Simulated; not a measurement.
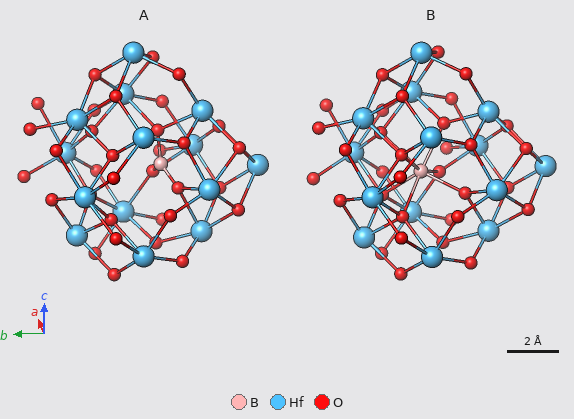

Two geometries of a defect cell of composition B₂Hf₃₀O₆₄, drawn at one scale. One is the start of a relaxation, the other its converged end. A ball-and-stick model of the atoms within 5.0 Å of the atom that moves most (axes of the cell of the calculation (origin shifted)), seen from a free direction.

Theory: DFT, PBEsol, PAW, plane waves. (plane-wave cutoff 420 eV; k-point mesh 1 × 1 × 1; mesh shifted by (0.25, 0.25, 0.25); no spin polarisation; atoms relaxed in a fixed cell; force threshold 0.03 eV/Å; at most 80 steps)

### Which geometry has the lower energy?

Structure A is the relaxed one. The atom that moves furthest is a B atom (1.20 Å along [1 −3 0]). By element the largest moves are B 1.20 Å, O 0.30 Å, Hf 0.13 Å. The lattice vectors keep their values. Near-neighbour distances that change, for instance: B–O 2.261 → 3.454 Å, B–O 2.096 → 3.160 Å, B–O 2.182 → 3.166 Å, B–O 2.267 → 3.025 Å. Among the angles between lasting bonds that change: Hf–O–Hf 128.7° → 119.0°, Hf–O–Hf 99.8° → 106.7°, Hf–O–Hf 125.4° → 118.6°. Over 10 geometry steps the energy falls by 14.738 eV per cell of the calculation. Largest force component: 2.2 eV/Å at the start, 0.02 eV/Å at the end.

The PBEsol relaxation behind this (96 atoms in its input) took 72 s (wall time) on one NVIDIA H100 GPU, with 4 threads of AMD EPYC 7R13. Launch command: `dft run in.yaml --threads 4 --pin off --max-ram 42750MiB --runs-dir r --events-out ev --progress --plain --backend cuda --devices 0, --max-vram 37GiB`. The host was shared with other jobs. The program was a development build.
